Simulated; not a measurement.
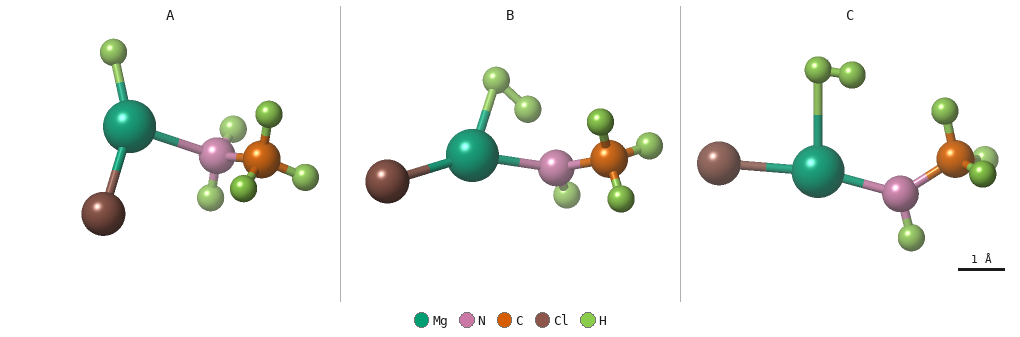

Three geometries of CH$_{6}$ClMgN: a saddle point and the two minima that it joins, in shuffled order. A ball-and-stick model, seen from a free direction. Sticks join atoms that are closer than about 1.2 times the sum of their covalent radii (a little more with hydrogen).

Stationary points at PBE0-D4/def2-TZVP, single-point energies with CCSD(T)/CBS, PBE0-D4, r2SCAN0-D4, BHLYP-D4 (def2-TZVPP where no basis is named). The energies are electronic, without zero-point or thermal terms, and both ends are the minima reached downhill from the saddle, with any fragments still in contact. CCSD(T)/CBS stands for a frozen-core estimate: MP2 correlation extrapolated from def2-TZVPP and def2-QZVPP, CCSD(T) minus MP2 from the smaller set.

Which frame is the transition state, what reaction does it lead through, and what barrier is to be expected?

Frame B is the saddle point. Counted by bonded pieces, C holds CH₄ClMgN + H₂ and A holds CH₆ClMgN. From C over the saddle to A, bonds form: H–Mg (2.27 → 1.95 → 1.71 Å), H–N (2.87 → 1.48 → 1.01 Å). A bond breaks: H–H (0.75 → 0.95 → 3.35 Å). Bonds that stay but change much: Mg–N (1.88 → 1.98 → 2.17 Å). The saddle has one imaginary mode, 923i cm⁻¹. With CCSD(T)/CBS the barrier is 0.57 eV from C and 1.28 eV from A, and A lies 0.71 eV below C.

```
      level  barrier from C (eV)  barrier from A (eV)  A less C (eV)
CCSD(T)/CBS                 0.57                 1.28          −0.71
    PBE0-D4                 0.40                 1.23          −0.83
 r2SCAN0-D4                 0.45                 1.26          −0.82
   BHLYP-D4                 0.58                 1.46          −0.88
```

Against CCSD(T)/CBS, BHLYP-D4 comes closest on the barrier from C (+0.02 eV) and PBE0-D4 misses most (−0.16 eV).

Wall-clock times with 10 atoms in the input, where recorded: BHLYP-D4/def2-TZVPP (3 runs), 2 to 2.1 s each; PBE0-D4/def2-TZVPP (3 runs), 2.2 to 2.4 s each; r2SCAN0-D4/def2-TZVPP (3 runs), 3.4 to 3.9 s each; PBE0-D4/def2-TZVP vibrational analysis (3 runs), 97 s to 1.7 min each. They ran on 4 threads of Arm Neoverse V1. Launch command: `dft run in.yaml --threads 4 --pin off --events-out ev --progress --plain --max-ram 9574MiB`. The times give a sense of scale, and aren't a controlled comparison. The hosts were shared, and the program was a development build.
